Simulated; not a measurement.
## Run report: Zn₃Cl, geometry relaxation (part 1 of 3)

Zn₃Cl (P6₃/mmc, 8 atoms in the cell), computed with DFT PBE, scalar-relativistic, plane waves, PAW, no spin polarisation.

The structure was made by swapping elements on the sites of another compound; it need not be a known phase. It belongs to a series of runs on one base structure; here: Ni3Sn (D0_19) type (P6_3/mmc, No. 194).

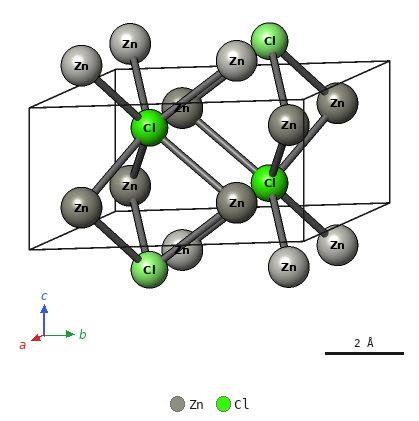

Figure 1. The structure as given in the input (ball-and-stick view of the cell of the calculation, seen slightly off an axis; neighbours outside the cell are drawn fainter).

The input
```yaml
crystal:
  lattice:
    - [7.2243533914, 0.0, 0.0]
    - [-3.6121766957, 6.2564735628, 0.0]
    - [0.0, 0.0, 3.6946831344]
  atoms:
    - { symbol: Zn, position: [0.855230115, 0.71046023, 0.25] }
    - { symbol: Zn, position: [0.144769885, 0.855230115, 0.75] }
    - { symbol: Zn, position: [0.28953977, 0.144769885, 0.25] }
    - { symbol: Zn, position: [0.144769885, 0.28953977, 0.75] }
    - { symbol: Zn, position: [0.855230115, 0.144769885, 0.25] }
    - { symbol: Zn, position: [0.71046023, 0.855230115, 0.75] }
    - { symbol: Cl, position: [0.3333333333, 0.6666666667, 0.25] }
    - { symbol: Cl, position: [0.6666666667, 0.3333333333, 0.75] }
basis:
  ecutwfc: 420
kpoints:
  mp_grid: { grid: [3, 3, 6] }
hamiltonian:
  xc: pbe
scf:
  occupations: { method: gaussian, width: 0.1 }
  lower_state_search: "off"
output:
  forces: true
  stress: true
  eigenvalues: true
relax:
  adjacent_minimum: "off"
  f_tol: 0.04
  max_steps: 70
  cell: { stress_tol: 0.4 }
```

Machine: 1 thread of Intel Xeon @ 2.50GHz (Skylake/Cascade Lake), 192 GiB of memory available, shared host.

Run as:
```bash
dft run input.yaml --threads 1 --pin off --max-ram 2560MiB --backend cpu --events-out ev --progress --plain --runs-dir out
```

Output
```
Engine: dft, x86_64-unknown-linux-gnu
Pseudopotentials: kind: paw
Pseudopotential: Zn, paw, valence charge 12, recommended cutoff 420 eV (normal), Zn.paw
Pseudopotential: Cl, paw, valence charge 7, recommended cutoff 420 eV (normal), Cl.paw
Functional definition: PBE
  parameter kappa = 0.804
  parameter beta = 0.06672455060314922
  exchange = pbe_x(kappa = kappa, mu = beta*pi^2/3)
  correlation = pbe_c(beta = beta)
Crystal: 8 atoms, lattice volume = 166.996 Å³
Basis set: ecut = 420 eV, 3265 PW (Γ), exchange–correlation on 100×100×50 points (8 copies of the dense FFT grid, shifted against one another)
Bands: 52, of which v1, the nominal top of the filled ones, is band 43 counted from 1 (42 counted from 0)
Symmetry: 24 space group operations
Space group: P63/mmc (ITA 194), of the structure as read, at distance tolerance 5.5e-5 Å
k-points: 12 of 54
Non-local potential: Zn, projectors of the file, l = 0: 2, l = 1: 2, l = 2: 3, l = 3: 1
Non-local potential: Cl, projectors of the file, l = 0: 2, l = 1: 2, l = 2: 2
PAW form: soft (Blöchl's): semilocal exchange-correlation on the pseudo side does not see the compensation charge
PAW one-centre angular grid: Zn, 590 points (default); XC on 64 Gauss nodes
PAW one-centre angular grid: Cl, 110 points (default); XC on 64 Gauss nodes
Initial density: superposition of atomic densities (neutral atoms: chi_scale 0, normalization atom), corrected by the library's trained network
Initial wavefunctions: pseudopotential atomic-orbital guess
Functional: x = pbe(κ = 0.804, μ = 0.2195149727645171), c = pbe(β = 0.06672455060314922)
SCF iter   1: F=—  HF=-22072.988357 eV  |F-HF|=—  |Δ(HF+E_count)|=         —  Δρ=2.90e-3  dr2=7.31e-2  ethr=1.77e-3  ⟨swp⟩=9.1  Hψ=2919  notcnv=0  defer=2
preconditioner: auto → LDOS  [insulator: Δε(μ)=0.111 eV  Ē_g=9.657 eV  σ=0.100 eV  W_gap=0.53  n_scr=44 (ndim 8)  ℏωp=26.6 eV  f_vac=0.032  D(μ)=4.52/eV (n_scr^D=32)  ε∞_Penn≈8.6  β→1.0]
SCF iter   2: F=—  HF=-22072.980517 eV  |F-HF|=—  |Δ(HF+E_count)|=   7.84e-3  Δρ=2.42e-3  dr2=2.23e-2  ethr=8.50e-5  ⟨swp⟩=2.8  Hψ=1266  notcnv=0  defer=22
SCF iter   3: F=—  HF=-22072.976497 eV  |F-HF|=—  |Δ(HF+E_count)|=   4.02e-3  Δρ=6.13e-4  dr2=3.01e-3  ethr=2.60e-5  ⟨swp⟩=2.0  Hψ=1143  notcnv=0  defer=22
SCF iter   4: F=—  HF=-22072.975972 eV  |F-HF|=—  |Δ(HF+E_count)|=   5.24e-4  Δρ=2.20e-4  dr2=2.85e-4  ethr=3.50e-6  ⟨swp⟩=2.0  Hψ=643  notcnv=0  defer=22
SCF iter   5: F=—  HF=-22072.975962 eV  |F-HF|=—  |Δ(HF+E_count)|=   1.08e-5  Δρ=3.20e-4  dr2=8.66e-5  ethr=3.31e-7  ⟨swp⟩=2.0  Hψ=1092  notcnv=0  defer=22
SCF iter   6: F=—  HF=-22072.975932 eV  |F-HF|=—  |Δ(HF+E_count)|=   2.96e-5  Δρ=3.45e-5  dr2=1.15e-6  ethr=1.01e-7  ⟨swp⟩=2.0  Hψ=974  notcnv=0  defer=21
SCF iter   7: F=-22072.975934 eV  HF=-22072.975934 eV  |F-HF|=3.41e-8  |Δ(HF+E_count)|=   1.61e-6  Δρ=5.78e-6  dr2=4.58e-8  ethr=1.16e-10  ⟨swp⟩=8.2  Hψ=3254  notcnv=0
SCF 1 converged in 7 iterations: F = -22072.975934 eV  dr2 = 4.58e-8
  greatest PAW one-centre occupation: 0.984 electrons in one spin orbital (limit 2), on the Zn atom at site 3 (counted from 0), in its partial waves of l = 2
relax step   1: F+E_penalty+E_count = -22072.97593364 eV  Δ(F+E_penalty+E_count) = +0.000e0 eV  max|allowed force component| = 4.066e-1 eV/Å  Δτ_max = 0.0000 Å  P = +0.873 GPa  Ω = 166.996 Å³  (7 SCF iters, dr2 threshold 1.00e-7 eV, accepted)
Crystal: 8 atoms, lattice volume = 168.089 Å³
Basis set: ecut = 420 eV, 3311 PW (Γ), exchange–correlation on 100×100×50 points (8 copies of the dense FFT grid, shifted against one another)
Initial density: handed on by an earlier stage of this run
Initial wavefunctions: those handed on with the density
iter 1 solved again at ethr=7.19e-5 eV; its pass at ethr=3.10e-3 eV (dr2=6.18e-2 eV) is discarded
SCF iter   1: F=—  HF=-22073.352237 eV  |F-HF|=—  |Δ(HF+E_count)|=         —  Δρ=5.97e-3  dr2=6.02e-2  ethr=7.19e-5  ⟨swp⟩=1.3  Hψ=3816  notcnv=0
preconditioner: auto → LDOS  [insulator: Δε(μ)=0.139 eV  Ē_g=9.711 eV  σ=0.100 eV  W_gap=0.57  n_scr=32 (ndim 8)  ℏωp=26.6 eV  f_vac=0.030  D(μ)=2.56/eV (n_scr^D=6)  ε∞_Penn≈8.5  β→1.0]
SCF iter   2: F=—  HF=-22073.365082 eV  |F-HF|=—  |Δ(HF+E_count)|=   1.28e-2  Δρ=6.06e-3  dr2=8.20e-2  ethr=7.00e-5  ⟨swp⟩=4.1  Hψ=1729  notcnv=0
SCF iter   3: F=—  HF=-22073.337946 eV  |F-HF|=—  |Δ(HF+E_count)|=   2.71e-2  Δρ=9.19e-4  dr2=2.06e-3  ethr=7.00e-5  ⟨swp⟩=2.0  Hψ=1282  notcnv=0  defer=15
SCF iter   4: F=—  HF=-22073.337734 eV  |F-HF|=—  |Δ(HF+E_count)|=   2.11e-4  Δρ=6.90e-4  dr2=4.42e-4  ethr=2.39e-6  ⟨swp⟩=2.0  Hψ=1094  notcnv=0  defer=15
SCF iter   5: F=—  HF=-22073.337639 eV  |F-HF|=—  |Δ(HF+E_count)|=   9.55e-5  Δρ=2.15e-4  dr2=4.07e-5  ethr=5.14e-7  ⟨swp⟩=2.0  Hψ=1083  notcnv=0  defer=15
SCF iter   6: F=—  HF=-22073.337643 eV  |F-HF|=—  |Δ(HF+E_count)|=   4.48e-6  Δρ=4.01e-5  dr2=1.31e-6  ethr=4.74e-8  ⟨swp⟩=2.0  Hψ=1094  notcnv=0  defer=15
SCF iter   7: F=-22073.337644 eV  HF=-22073.337644 eV  |F-HF|=2.33e-9  |Δ(HF+E_count)|=   5.34e-7  Δρ=2.89e-6  dr2=1.05e-8  ethr=9.30e-10  ⟨swp⟩=11.2  Hψ=3425  notcnv=0
SCF 2 converged in 7 iterations: F = -22073.337644 eV  dr2 = 1.05e-8
relax step   2: F+E_penalty+E_count = -22073.33764372 eV  Δ(F+E_penalty+E_count) = -3.617e-1 eV  max|allowed force component| = 1.437e-1 eV/Å  Δτ_max = 0.0799 Å  P = +0.275 GPa  Ω = 168.089 Å³  energy of the carried Pulay correction = -3.410e-4 eV  (7 SCF iters, dr2 threshold 8.00e-7 eV, accepted)
Crystal: 8 atoms, lattice volume = 168.466 Å³
Basis set: ecut = 420 eV, 3281 PW (Γ), exchange–correlation on 100×100×50 points (8 copies of the dense FFT grid, shifted against one another)
iter 1 solved again at ethr=2.10e-5 eV; its pass at ethr=3.10e-3 eV (dr2=1.81e-2 eV) is discarded
SCF iter   1: F=—  HF=-22073.545799 eV  |F-HF|=—  |Δ(HF+E_count)|=         —  Δρ=3.76e-3  dr2=1.87e-2  ethr=2.10e-5  ⟨swp⟩=2.1  Hψ=4374  notcnv=0
preconditioner: auto → LDOS  [metal: Δε(μ)=0.060 eV  Ē_g=9.726 eV  σ=0.100 eV  W_gap=0.33  n_scr=32 (ndim 8)  ℏωp=26.5 eV  f_vac=0.039  D(μ)=6.39/eV (n_scr^D=56)  β→1.0]
SCF iter   2: F=—  HF=-22073.544266 eV  |F-HF|=—  |Δ(HF+E_count)|=   1.53e-3  Δρ=1.06e-3  dr2=3.46e-3  ethr=2.10e-5  ⟨swp⟩=2.0  Hψ=1101  notcnv=0
SCF iter   3: F=—  HF=-22073.544144 eV  |F-HF|=—  |Δ(HF+E_count)|=   1.21e-4  Δρ=7.14e-4  dr2=1.22e-3  ethr=4.02e-6  ⟨swp⟩=2.2  Hψ=1152  notcnv=0
SCF iter   4: F=—  HF=-22073.543920 eV  |F-HF|=—  |Δ(HF+E_count)|=   2.24e-4  Δρ=2.40e-4  dr2=1.61e-4  ethr=1.42e-6  ⟨swp⟩=2.0  Hψ=1116  notcnv=0
SCF iter   5: F=—  HF=-22073.543877 eV  |F-HF|=—  |Δ(HF+E_count)|=   4.32e-5  Δρ=9.87e-5  dr2=1.59e-5  ethr=1.87e-7  ⟨swp⟩=2.0  Hψ=1124  notcnv=0
SCF iter   6: F=—  HF=-22073.543875 eV  |F-HF|=—  |Δ(HF+E_count)|=   1.81e-6  Δρ=2.12e-5  dr2=1.21e-6  ethr=1.85e-8  ⟨swp⟩=2.0  Hψ=1144  notcnv=0
SCF iter   7: F=-22073.543875 eV  HF=-22073.543875 eV  |F-HF|=8.13e-8  |Δ(HF+E_count)|=   1.33e-7  Δρ=5.49e-6  dr2=1.38e-7  ethr=9.30e-10  ⟨swp⟩=8.7  Hψ=3409  notcnv=0
SCF 3 converged in 7 iterations: F = -22073.543875 eV  dr2 = 1.38e-7
  greatest PAW one-centre occupation: 0.984 electrons in one spin orbital (limit 2), on the Zn atom at site 4 (counted from 0), in its partial waves of l = 2
relax step   3: F+E_penalty+E_count = -22073.54387532 eV  Δ(F+E_penalty+E_count) = -2.062e-1 eV  max|allowed force component| = 5.312e-2 eV/Å  Δτ_max = 0.0416 Å  P = -0.220 GPa  Ω = 168.466 Å³  energy of the carried Pulay correction = -4.580e-4 eV  (7 SCF iters, dr2 threshold 8.00e-7 eV, accepted)
Crystal: 8 atoms, lattice volume = 166.814 Å³
Basis set: ecut = 420 eV, 3269 PW (Γ), exchange–correlation on 100×100×50 points (8 copies of the dense FFT grid, shifted against one another)
iter 1 solved again at ethr=1.78e-5 eV; its pass at ethr=3.10e-3 eV (dr2=1.53e-2 eV) is discarded
SCF iter   1: F=—  HF=-22073.652726 eV  |F-HF|=—  |Δ(HF+E_count)|=         —  Δρ=2.85e-3  dr2=1.40e-2  ethr=1.78e-5  ⟨swp⟩=3.5  Hψ=4577  notcnv=0
preconditioner: auto → LDOS  [insulator: Δε(μ)=0.116 eV  Ē_g=9.821 eV  σ=0.100 eV  W_gap=0.55  n_scr=32 (ndim 8)  ℏωp=26.7 eV  f_vac=0.051  D(μ)=1.74/eV (n_scr^D=6)  ε∞_Penn≈8.4  β→1.0]
SCF iter   2: F=—  HF=-22073.656235 eV  |F-HF|=—  |Δ(HF+E_count)|=   3.51e-3  Δρ=3.04e-3  dr2=1.56e-2  ethr=1.63e-5  ⟨swp⟩=3.0  Hψ=1686  notcnv=0
SCF iter   3: F=—  HF=-22073.650912 eV  |F-HF|=—  |Δ(HF+E_count)|=   5.32e-3  Δρ=9.57e-4  dr2=9.54e-4  ethr=1.63e-5  ⟨swp⟩=3.2  Hψ=1430  notcnv=0
SCF iter   4: F=—  HF=-22073.650502 eV  |F-HF|=—  |Δ(HF+E_count)|=   4.10e-4  Δρ=2.60e-4  dr2=1.16e-4  ethr=1.11e-6  ⟨swp⟩=3.1  Hψ=1473  notcnv=0
SCF iter   5: F=—  HF=-22073.650503 eV  |F-HF|=—  |Δ(HF+E_count)|=   1.05e-6  Δρ=7.09e-5  dr2=6.56e-6  ethr=1.35e-7  ⟨swp⟩=2.0  Hψ=1126  notcnv=0
SCF iter   6: F=-22073.650508 eV  HF=-22073.650508 eV  |F-HF|=1.81e-8  |Δ(HF+E_count)|=   5.04e-6  Δρ=1.18e-5  dr2=3.11e-7  ethr=9.30e-10  ⟨swp⟩=9.0  Hψ=4201  notcnv=0
SCF 4 converged in 6 iterations: F = -22073.650508 eV  dr2 = 3.11e-7
relax step   4: F+E_penalty+E_count = -22073.65050797 eV  Δ(F+E_penalty+E_count) = -1.066e-1 eV  max|allowed force component| = 5.607e-2 eV/Å  Δτ_max = 0.0056 Å  P = -0.015 GPa  Ω = 166.814 Å³  energy of the carried Pulay correction = +5.681e-5 eV  (6 SCF iters, dr2 threshold 8.00e-7 eV, accepted)
Crystal: 8 atoms, lattice volume = 165.207 Å³
Basis set: ecut = 420 eV, 3245 PW (Γ), exchange–correlation on 100×100×50 points (8 copies of the dense FFT grid, shifted against one another)
iter 1 solved again at ethr=9.71e-6 eV; its pass at ethr=3.10e-3 eV (dr2=8.35e-3 eV) is discarded
SCF iter   1: F=—  HF=-22073.678422 eV  |F-HF|=—  |Δ(HF+E_count)|=         —  Δρ=1.74e-3  dr2=8.31e-3  ethr=9.71e-6  ⟨swp⟩=2.8  Hψ=4683  notcnv=0
preconditioner: auto → LDOS  [insulator: Δε(μ)=0.108 eV  Ē_g=9.897 eV  σ=0.100 eV  W_gap=0.56  n_scr=44 (ndim 8)  ℏωp=26.8 eV  f_vac=0.050  D(μ)=2.43/eV (n_scr^D=12)  ε∞_Penn≈8.3  β→1.0]
SCF iter   2: F=—  HF=-22073.677872 eV  |F-HF|=—  |Δ(HF+E_count)|=   5.50e-4  Δρ=1.29e-3  dr2=7.07e-3  ethr=9.66e-6  ⟨swp⟩=3.1  Hψ=1536  notcnv=0
SCF iter   3: F=—  HF=-22073.676330 eV  |F-HF|=—  |Δ(HF+E_count)|=   1.54e-3  Δρ=3.97e-4  dr2=3.14e-4  ethr=8.22e-6  ⟨swp⟩=2.1  Hψ=1130  notcnv=0
SCF iter   4: F=—  HF=-22073.676280 eV  |F-HF|=—  |Δ(HF+E_count)|=   4.99e-5  Δρ=3.23e-4  dr2=9.49e-5  ethr=3.65e-7  ⟨swp⟩=3.2  Hψ=1552  notcnv=0
SCF iter   5: F=—  HF=-22073.676244 eV  |F-HF|=—  |Δ(HF+E_count)|=   3.57e-5  Δρ=6.30e-5  dr2=3.64e-6  ethr=1.10e-7  ⟨swp⟩=3.9  Hψ=1587  notcnv=0
SCF iter   6: F=—  HF=-22073.676246 eV  |F-HF|=—  |Δ(HF+E_count)|=   1.79e-6  Δρ=2.63e-5  dr2=8.07e-7  ethr=6.59e-10  ⟨swp⟩=10.2  Hψ=3810  notcnv=0
SCF iter   7: F=-22073.676246 eV  HF=-22073.676246 eV  |F-HF|=1.53e-8  |Δ(HF+E_count)|=   3.43e-7  Δρ=3.05e-6  dr2=2.59e-8  ethr=6.59e-10  ⟨swp⟩=7.1  Hψ=3041  notcnv=0
SCF 5 converged in 7 iterations: F = -22073.676246 eV  dr2 = 2.59e-8
relax step   5: F+E_penalty+E_count = -22073.67624573 eV  Δ(F+E_penalty+E_count) = -2.574e-2 eV  max|allowed force component| = 8.115e-2 eV/Å  Δτ_max = 0.0195 Å  P = +0.287 GPa  Ω = 165.207 Å³  energy of the carried Pulay correction = +5.629e-4 eV  (7 SCF iters, dr2 threshold 5.67e-7 eV, accepted)
Crystal: 8 atoms, lattice volume = 161.478 Å³
Basis set: ecut = 420 eV, 3171 PW (Γ), exchange–correlation on 100×100×50 points (8 copies of the dense FFT grid, shifted against one another)
iter 1 solved again at ethr=6.06e-5 eV; its pass at ethr=3.10e-3 eV (dr2=5.22e-2 eV) is discarded
SCF iter   1: F=—  HF=-22073.714756 eV  |F-HF|=—  |Δ(HF+E_count)|=         —  Δρ=5.39e-3  dr2=5.08e-2  ethr=6.06e-5  ⟨swp⟩=1.8  Hψ=4724  notcnv=0
preconditioner: auto → LDOS  [insulator: Δε(μ)=0.253 eV  Ē_g=10.024 eV  σ=0.100 eV  W_gap=0.59  n_scr=44 (ndim 8)  ℏωp=27.1 eV  f_vac=0.051  D(μ)=3.24/eV (n_scr^D=18)  ε∞_Penn≈8.3  β→1.0]
SCF iter   2: F=—  HF=-22073.705955 eV  |F-HF|=—  |Δ(HF+E_count)|=   8.80e-3  Δρ=3.12e-3  dr2=2.94e-2  ethr=5.90e-5  ⟨swp⟩=3.7  Hψ=1779  notcnv=0
SCF iter   3: F=—  HF=-22073.700221 eV  |F-HF|=—  |Δ(HF+E_count)|=   5.73e-3  Δρ=1.77e-3  dr2=4.62e-3  ethr=3.42e-5  ⟨swp⟩=3.4  Hψ=1661  notcnv=0  defer=2
SCF iter   4: F=—  HF=-22073.698816 eV  |F-HF|=—  |Δ(HF+E_count)|=   1.41e-3  Δρ=1.01e-3  dr2=1.18e-3  ethr=5.38e-6  ⟨swp⟩=3.0  Hψ=1493  notcnv=0  defer=2
SCF iter   5: F=—  HF=-22073.698340 eV  |F-HF|=—  |Δ(HF+E_count)|=   4.76e-4  Δρ=2.25e-4  dr2=8.09e-5  ethr=1.37e-6  ⟨swp⟩=3.1  Hψ=1549  notcnv=0  defer=2
SCF iter   6: F=—  HF=-22073.698338 eV  |F-HF|=—  |Δ(HF+E_count)|=   2.00e-6  Δρ=6.23e-5  dr2=4.83e-6  ethr=9.41e-8  ⟨swp⟩=2.4  Hψ=1230  notcnv=0  defer=2
SCF iter   7: F=-22073.698339 eV  HF=-22073.698339 eV  |F-HF|=5.34e-8  |Δ(HF+E_count)|=   1.22e-6  Δρ=5.67e-6  dr2=7.54e-8  ethr=9.30e-10  ⟨swp⟩=13.5  Hψ=4510  notcnv=0
SCF 6 converged in 7 iterations: F = -22073.698339 eV  dr2 = 7.54e-8
relax step   6: F+E_penalty+E_count = -22073.69833885 eV  Δ(F+E_penalty+E_count) = -2.209e-2 eV  max|allowed force component| = 1.648e-1 eV/Å  Δτ_max = 0.0622 Å  P = +1.058 GPa  Ω = 161.478 Å³  energy of the carried Pulay correction = +1.756e-3 eV  (7 SCF iters, dr2 threshold 8.00e-7 eV, accepted)
Crystal: 8 atoms, lattice volume = 167.160 Å³
iter 1 solved again at ethr=6.99e-5 eV; its pass at ethr=3.10e-3 eV (dr2=6.02e-2 eV) is discarded
SCF iter   1: F=—  HF=-22073.738790 eV  |F-HF|=—  |Δ(HF+E_count)|=         —  Δρ=4.11e-3  dr2=6.14e-2  ethr=6.99e-5  ⟨swp⟩=2.1  Hψ=4770  notcnv=0
preconditioner: auto → LDOS  [metal: Δε(μ)=0.073 eV  Ē_g=9.840 eV  σ=0.100 eV  W_gap=0.36  n_scr=44 (ndim 8)  ℏωp=26.6 eV  f_vac=0.058  D(μ)=3.20/eV (n_scr^D=18)  β→1.0]
SCF iter   2: F=—  HF=-22073.721161 eV  |F-HF|=—  |Δ(HF+E_count)|=   1.76e-2  Δρ=1.32e-3  dr2=4.82e-3  ethr=6.99e-5  ⟨swp⟩=2.8  Hψ=1080  notcnv=0
SCF iter   3: F=—  HF=-22073.721628 eV  |F-HF|=—  |Δ(HF+E_count)|=   4.67e-4  Δρ=1.69e-3  dr2=2.57e-3  ethr=5.60e-6  ⟨swp⟩=3.3  Hψ=1701  notcnv=0
SCF iter   4: F=—  HF=-22073.720532 eV  |F-HF|=—  |Δ(HF+E_count)|=   1.10e-3  Δρ=6.80e-4  dr2=5.39e-4  ethr=2.99e-6  ⟨swp⟩=3.0  Hψ=1517  notcnv=0
SCF iter   5: F=—  HF=-22073.720310 eV  |F-HF|=—  |Δ(HF+E_count)|=   2.22e-4  Δρ=1.52e-4  dr2=2.91e-5  ethr=6.27e-7  ⟨swp⟩=3.9  Hψ=1545  notcnv=0
SCF iter   6: F=-22073.720298 eV  HF=-22073.720299 eV  |F-HF|=4.51e-7  |Δ(HF+E_count)|=   1.16e-5  Δρ=2.04e-5  dr2=6.98e-7  ethr=9.30e-10  ⟨swp⟩=11.5  Hψ=5036  notcnv=0
SCF 7 converged in 6 iterations: F = -22073.720298 eV  dr2 = 6.98e-7
  greatest PAW one-centre occupation: 0.984 electrons in one spin orbital (limit 2), on the Zn atom at site 5 (counted from 0), in its partial waves of l = 2
relax step   7: F+E_penalty+E_count = -22073.72029820 eV  Δ(F+E_penalty+E_count) = -2.196e-2 eV  max|allowed force component| = 6.273e-2 eV/Å  Δτ_max = 0.0418 Å  P = -0.222 GPa  Ω = 167.160 Å³  energy of the carried Pulay correction = -5.128e-5 eV  (6 SCF iters, dr2 threshold 8.00e-7 eV, accepted)
Crystal: 8 atoms, lattice volume = 166.732 Å³
Basis set: ecut = 420 eV, 3243 PW (Γ), exchange–correlation on 100×100×50 points (8 copies of the dense FFT grid, shifted against one another)
iter 1 solved again at ethr=4.73e-6 eV; its pass at ethr=3.10e-3 eV (dr2=4.06e-3 eV) is discarded
SCF iter   1: F=—  HF=-22073.740969 eV  |F-HF|=—  |Δ(HF+E_count)|=         —  Δρ=1.68e-3  dr2=3.93e-3  ethr=4.73e-6  ⟨swp⟩=3.1  Hψ=4902  notcnv=0
preconditioner: auto → LDOS  [metal: Δε(μ)=0.023 eV  Ē_g=9.891 eV  σ=0.100 eV  W_gap=0.13  n_scr=44 (ndim 8)  ℏωp=26.7 eV  f_vac=0.059  D(μ)=2.99/eV (n_scr^D=12)  β→1.0]
SCF iter   2: F=—  HF=-22073.740441 eV  |F-HF|=—  |Δ(HF+E_count)|=   5.28e-4  Δρ=7.10e-4  dr2=2.50e-3  ethr=4.57e-6  ⟨swp⟩=2.3  Hψ=1205  notcnv=0
SCF iter   3: F=—  HF=-22073.739930 eV  |F-HF|=—  |Δ(HF+E_count)|=   5.11e-4  Δρ=3.06e-4  dr2=2.30e-4  ethr=2.91e-6  ⟨swp⟩=3.6  Hψ=1562  notcnv=0
SCF iter   4: F=—  HF=-22073.739922 eV  |F-HF|=—  |Δ(HF+E_count)|=   7.43e-6  Δρ=2.58e-4  dr2=6.12e-5  ethr=2.68e-7  ⟨swp⟩=3.4  Hψ=1582  notcnv=0
SCF iter   5: F=—  HF=-22073.739895 eV  |F-HF|=—  |Δ(HF+E_count)|=   2.77e-5  Δρ=3.26e-5  dr2=3.83e-6  ethr=7.12e-8  ⟨swp⟩=3.1  Hψ=1431  notcnv=0
SCF iter   6: F=-22073.739894 eV  HF=-22073.739894 eV  |F-HF|=5.89e-8  |Δ(HF+E_count)|=   3.47e-7  Δρ=9.50e-6  dr2=2.32e-7  ethr=9.30e-10  ⟨swp⟩=11.4  Hψ=3981  notcnv=0
SCF 8 converged in 6 iterations: F = -22073.739894 eV  dr2 = 2.32e-7
relax step   8: F+E_penalty+E_count = -22073.73989422 eV  Δ(F+E_penalty+E_count) = -1.960e-2 eV  max|allowed force component| = 3.718e-2 eV/Å  Δτ_max = 0.0183 Å  P = -0.226 GPa  Ω = 166.732 Å³  energy of the carried Pulay correction = +8.278e-5 eV  (6 SCF iters, dr2 threshold 8.00e-7 eV, accepted)
Crystal: 8 atoms, lattice volume = 165.976 Å³
Basis set: ecut = 420 eV, 3231 PW (Γ), exchange–correlation on 100×100×50 points (8 copies of the dense FFT grid, shifted against one another)
iter 1 solved again at ethr=2.77e-6 eV; its pass at ethr=3.10e-3 eV (dr2=2.38e-3 eV) is discarded
```

Run time: the PBE cell relaxation behind this (8 atoms in its input) took 2.3 min of wall time on one thread of Intel Xeon Platinum 8259CL (Skylake/Cascade Lake). The machine was shared with other jobs. The program was a development build.
